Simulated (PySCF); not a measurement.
# C8H6FO: EPR calculation

C8H6FO, multiplicity 2, computed with UKS B3LYP, pcH-1 on C F H O, non-relativistic, mean-field spin-orbit, GIAO (PySCF 2.14.0).

It belongs to a series of runs on one base structure; here: H removed from O.

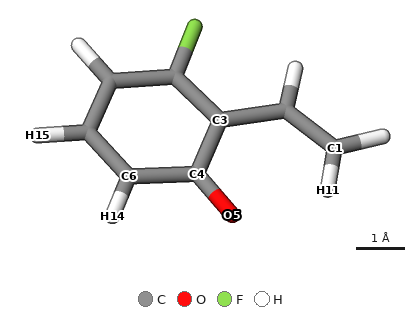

The input geometry (stick view, seen at a tilt; atoms are numbered from 1 in the order of the input). Bond lengths as drawn: C–C 1.34 to 1.48 Å, C–F 1.35 Å, C–H 1.08 Å and C–O 1.23 Å.

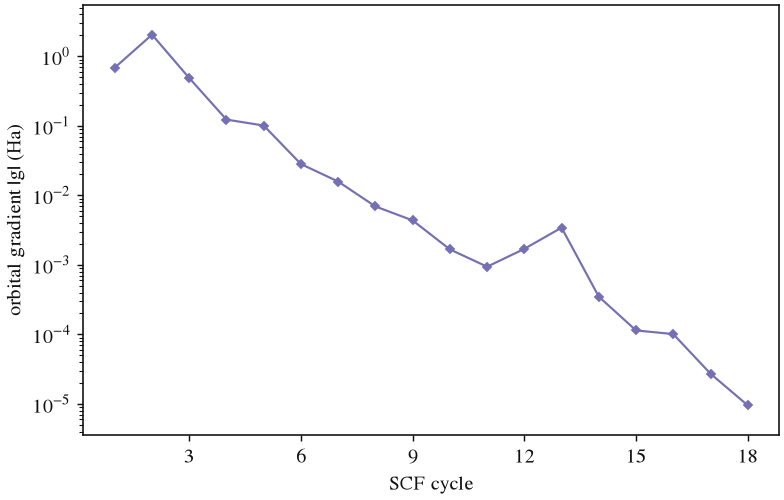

Convergence of the self-consistent field: orbital gradient |g| against the SCF cycle. All cycles printed in the log are drawn one after another.

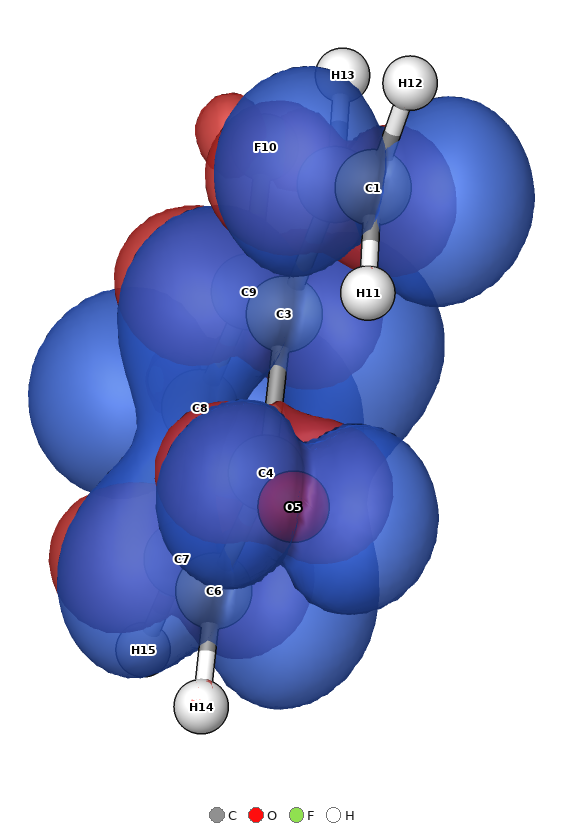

Isosurfaces of the spin density (α minus β) at +0.01 (blue) and −0.01 e/Å³ (red), seen at an oblique angle. The unpaired spin (1 electron) lies mostly on O5 (about 0.3), C8 (about 0.2), C3 (about 0.2), C1 (about 0.2) and C6 (about 0.2), in electrons by Hirshfeld's partition.

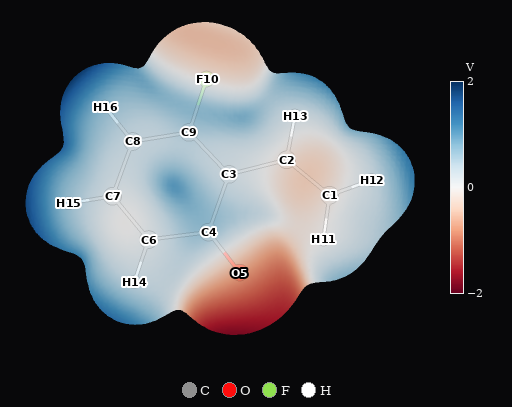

The electrostatic potential painted on the density surface at 0.004 e/bohr³, seen face on; red is negative and blue positive.

The input that produced these results follows, with the program's output.

The input
```
{"job": {"kind": "epr", "basis": "pcH-1"}, "charge": 0, "multiplicity": 2}
C      2.861046     0.003939     0.072227
C      1.753711     0.753562    -0.042200
C      0.400268     0.277640    -0.022003
C      0.038790    -1.144296     0.133734
O      0.875509    -2.039348     0.261287
C     -1.381026    -1.455253     0.131689
C     -2.339567    -0.502140    -0.003456
C     -1.980726     0.848019    -0.150087
C     -0.646328     1.190870    -0.155337
F     -0.345537     2.501667    -0.299667
H      2.810027    -1.063776     0.193294
H      3.836424     0.459943     0.045197
H      1.855739     1.826337    -0.163182
H     -1.632398    -2.498684     0.245376
H     -3.386023    -0.767736     0.000107
H     -2.727508     1.618199    -0.258391
```

The first line tells a small driver script what to run in PySCF; the rest is the geometry in Å.

Launched with:
```bash
OMP_NUM_THREADS=1 python <driver script> task.json out
```

Log
```
UKS, coarse grid
  cycle   1  E = -483.30949488  |g| = 6.88e-01
  cycle   2  E = -480.78041007  |g| = 2.05e+00
  cycle   3  E = -483.36796913  |g| = 4.87e-01
  cycle   4  E = -483.48773392  |g| = 1.23e-01
  cycle   5  E = -483.49073852  |g| = 1.01e-01
  cycle   6  E = -483.49607752  |g| = 2.82e-02
  cycle   7  E = -483.49661295  |g| = 1.58e-02
  cycle   8  E = -483.49681403  |g| = 6.93e-03
  cycle   9  E = -483.49692604  |g| = 4.36e-03
  cycle  10  E = -483.49694479  |g| = 1.67e-03
  cycle  11  E = -483.49694684  |g| = 9.41e-04
UKS, final grid
  cycle   1  E = -483.49693842  |g| = 1.70e-03
  cycle   2  E = -483.49693385  |g| = 3.43e-03
  cycle   3  E = -483.49694005  |g| = 3.49e-04
  cycle   4  E = -483.49694010  |g| = 1.14e-04
  cycle   5  E = -483.49694013  |g| = 1.01e-04
  cycle   6  E = -483.49694015  |g| = 2.72e-05
  cycle   7  E = -483.49694015  |g| = 9.53e-06
E = -483.49694015 Eh   <S^2> = 0.7919 (exact 0.7500)
g shifts (ppm)      1          2          3
  rmc          -186       -186       -186
  gc            -13         33         38
  oz_so         -15       1924       6467
  total        -215       1770       6319
hyperfine (MHz)  atom isotope    a_iso     a_fc   dipolar eigenvalues
    0   13C      19.66      19.66    -20.32    -18.70     39.02
    1   13C     -21.29     -21.29    -13.78      5.97      7.81
    2   13C      27.13      27.13    -23.97    -23.70     47.67
    3   13C     -29.94     -29.94     -7.44      1.08      6.36
    4   17O     -21.85     -21.85   -101.71     50.73     50.98
    5   13C      19.09      19.09    -20.31    -19.18     39.49
    6   13C     -23.25     -23.25    -17.19      7.75      9.45
    7   13C      31.36      31.36    -28.80    -26.84     55.64
    8   13C     -32.01     -32.01    -23.15     10.93     12.22
    9   19F     -22.71     -22.71    -60.35     23.88     36.47
   10    1H     -16.14     -16.14     -5.77     -2.66      8.44
   11    1H     -16.50     -16.50    -10.03     -0.81     10.84
   12    1H       5.67       5.67     -2.43     -0.21      2.64
   13    1H     -17.17     -17.17     -8.33     -1.93     10.26
   14    1H       7.09       7.09     -2.65     -0.96      3.60
   15    1H     -23.28     -23.28    -13.88     -0.47     14.35
```

Results in brief

```json
{"quantity": "outcome", "value": "converged"}
{"quantity": "total energy", "value": "−483.496940 hartree"}
{"quantity": "⟨S²⟩", "value": "0.792"}
{"quantity": "isotropic g", "value": "2.0049"}
{"quantity": "hardware", "value": "1 CPU thread, shared host"}
{"quantity": "wall time", "value": "79 s"}
{"quantity": "peak memory", "value": "1.1 GiB"}
```

Hardware: one thread of AMD EPYC 7R43. The machine was shared with other jobs.
